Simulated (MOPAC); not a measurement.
# PM3 run of C5H8 (isoprene)

What is the vertical ionisation energy of C5H8 (isoprene) at PM3? 

Program for the calculation: MOPAC 23.2.5.

7 further runs of the same task are left out: 1 that didn't finish, 6 set aside as unsound or not needed.

### 1 The molecule

The species is C5H8 (13 atoms), meant as a singlet with charge 0. SMILES: `C=CC(=C)C`. The shape was relaxed beforehand at PM3. This is one conformer, not always the lowest.

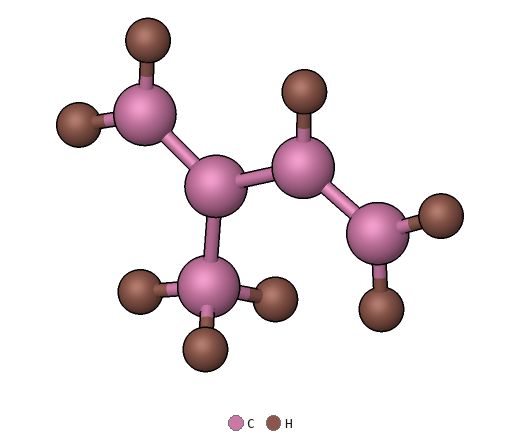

The structure, seen from a chosen angle (carbon pink, hydrogen brown).

### 2 Vibrational wavenumbers at PM3

File input.mop:

```
PM3 THERMO(200,600,200) FORCE AUX(PRECISION=9) THREADS=1
C5H8 charge 0

C     -1.941343 +1     0.064925 +1    -0.426458 +1
C     -0.980070 +1     0.499308 +1     0.384460 +1
C      0.431761 +1     0.126752 +1     0.280486 +1
C      1.320484 +1     0.623478 +1     1.148042 +1
C      0.850142 +1    -0.806260 +1    -0.799798 +1
H     -2.977413 +1     0.368600 +1    -0.310997 +1
H     -1.769664 +1    -0.617009 +1    -1.255207 +1
H     -1.225640 +1     1.189041 +1     1.203492 +1
H      1.047572 +1     1.306567 +1     1.947649 +1
H      2.377970 +1     0.377358 +1     1.112547 +1
H      1.928634 +1    -1.011940 +1    -0.776494 +1
H      0.614335 +1    -0.391289 +1    -1.789407 +1
H      0.328315 +1    -1.768950 +1    -0.710253 +1
```

Command:

```bash
$ mopac input.mop
```

input.out (excerpt; [...] marks lines left out):

```text
MOPAC v23.2.5
PM3 CALCULATION RESULTS
[...]
           Empirical Formula: C5 H8  =    13 atoms
      MOLECULAR POINT GROUP   :   Cs
[...]
 DIPOLE           X         Y         Z       TOTAL
 POINT-CHG.    -0.120     0.155    -0.001     0.196
 HYBRID        -0.004    -0.017     0.000     0.017
 SUM           -0.124     0.138    -0.000     0.186
          GRADIENT NORM =   0.15883
[...]
          ZERO POINT ENERGY      70.400 KCAL/MOL
[...]
 FREQUENCY            57.97         C  1 -- C  2         +30.3% (712.4%)      0.0%
[...]
 FREQUENCY           167.05         C  5 -- H 13         +33.3% (359.5%)      0.2%
[...]
 FREQUENCY          3138.02         C  4 -- H  9         +71.6% ( 86.6%)     99.0%
[...]
 FREQUENCY          3140.34         C  4 -- H 10         +72.5% ( 85.2%)     98.3%
[...]
 FREQUENCY          3145.68         C  1 -- H  6         +91.0% ( 96.0%)     99.6%
[...]
 FREQUENCY          3168.09         C  5 -- H 11         +36.9% ( 58.5%)     97.6%
[...]
   TEMP. (K)   PARTITION FUNCTION   H.O.F.    ENTHALPY  HEAT CAPACITY ENTROPY
                                   KCAL/MOL   CAL/MOLE    CAL/K/MOL  CAL/K/MOL
 298.00  VIB.     0.1594D+02                  2039.1886    15.4303    12.3451
         ROT.     0.8459D+05                   888.2803     2.9808    25.5268
         INT.     0.1348D+07                  2927.4689    18.4111    37.8719
         TRA.     0.5435D+27                  1480.4672     4.9680    38.5714
         TOT.                       22.597    4407.9361    23.3791    76.4432
 200.00  VIB.     0.5396D+01                   837.8704     9.1992     7.5393
         ROT.     0.4651D+05                   596.1613     2.9808    24.3381
[...]
           FORCE CONSTANT IN CARTESIAN COORDINATES (Millidynes/A)
    ATOM   CHEMICAL       X               Y               Z
   NUMBER   SYMBOL  FORCE CONSTANT  FORCE CONSTANT  FORCE CONSTANT
      1       C       15.297151        9.043374        1.946096
      2       C       15.645735        9.561100        2.227096
      3       C       15.296172       10.202174        2.640380
      4       C       15.193695        9.300174        1.943017
      5       C        8.562476        8.910333        7.954622
      6       H        2.016094        4.118104        0.331852
      7       H        2.155270        3.985401        0.338018
      8       H        1.825375        4.005185        0.351586
      9       H        1.758702        4.379793        0.331164
     10       H        2.448568        3.687921        0.331628
[...]
 * JOB ENDED NORMALLY *
[...]
```

Wall time 0.22 s (1 thread of Arm Neoverse N1, shared host).

### 3 The doublet cation: a single-point energy at PM3

Changes to input.mop since step 2:

```diff
@@ -1,3 +1,3 @@
-PM3 THERMO(200,600,200) FORCE AUX(PRECISION=9) THREADS=1
-C5H8 charge 0
+PM3 DISP CHARGE=1 1SCF DOUBLET UHF AUX(PRECISION=6) THREADS=1
+C5H8, PM3
```

Command:

```bash
$ mopac input.mop
```

input.out (excerpt; [...] marks lines left out):

```text
MOPAC v23.2.5
PM3 CALCULATION RESULTS
[...]
           Empirical Formula: C5 H8  =    13 atoms
      MOLECULAR POINT GROUP   :   Cs
[...]
     SCF FIELD WAS ACHIEVED
[...]
                              SUM =        230.50658 KCAL/MOL = FINAL HEAT OF FORMATION
          TOTAL ENERGY            =       -705.86775 EV
          ELECTRONIC ENERGY       =      -2727.12723 EV
          CORE-CORE REPULSION     =       2021.25948 EV
          COSMO AREA              =        123.41 SQUARE ANGSTROMS
          COSMO VOLUME            =        111.47 CUBIC ANGSTROMS
          IONIZATION POTENTIAL    =         16.082902 EV
          ALPHA SOMO LUMO (EV)    =        -16.083 -6.468
          BETA  SOMO LUMO (EV)    =        -16.517 -8.703
          NO. OF ALPHA ELECTRONS  =         14
          NO. OF BETA  ELECTRONS  =         13
          MOLECULAR WEIGHT        =         68.1182         POINT GROUP:  Cs
[...]
              NET ATOMIC CHARGES AND DIPOLE CONTRIBUTIONS
  ATOM NO.   TYPE          CHARGE      No. of ELECS.   s-Pop       p-Pop
    1          C           0.144299        3.8557     1.19429     2.66141
    2          C          -0.097336        4.0973     1.20012     2.89721
    3          C           0.071871        3.9281     1.20661     2.72152
    4          C           0.142734        3.8573     1.20243     2.65484
    5          C          -0.137523        4.1375     1.13556     3.00197
    6          H           0.113974        0.8860     0.88603
    7          H           0.101538        0.8985     0.89846
    8          H           0.137887        0.8621     0.86211
    9          H           0.109605        0.8904     0.89040
   10          H           0.117244        0.8828     0.88276
   11          H           0.091896        0.9081     0.90810
   12          H           0.101930        0.8981     0.89807
[...]
 DIPOLE           X         Y         Z       TOTAL
 POINT-CHG.    -0.249     0.509     0.581     0.811
 HYBRID        -0.005     0.044     0.055     0.070
 SUM           -0.253     0.553     0.636     0.880
[...]
                    (S**2)  =    0.825253
[...]
 * JOB ENDED NORMALLY *
[...]
```

Wall time 0.04 s (1 thread of Arm Neoverse N1, shared host).

### 4 Summary of results

At PM3:

```
                                          quantity           value
                     run 2, PM3: heat of formation   22.6 kcal/mol
            run 2, PM3: lowest harmonic wavenumber         58 cm⁻¹
           run 2, PM3: highest harmonic wavenumber       3168 cm⁻¹
                     run 2, PM3: zero-point energy    294.6 kJ/mol
                      doublet cation: total energy    -25.94016 Eh
        doublet cation: HOMO energy (over α and β)       -16.08 eV
        doublet cation: LUMO energy (over α and β)        -8.70 eV
                 doublet cation: heat of formation  230.5 kcal/mol
                              doublet cation: ⟨S²⟩           0.825
vertical ionisation energy (to the doublet cation)        9.016 eV
```

Removing an electron at fixed nuclei costs 9.02 eV (208 kcal/mol). All 33 modes (run 2, PM3) are real, so the shape is a minimum at this level.
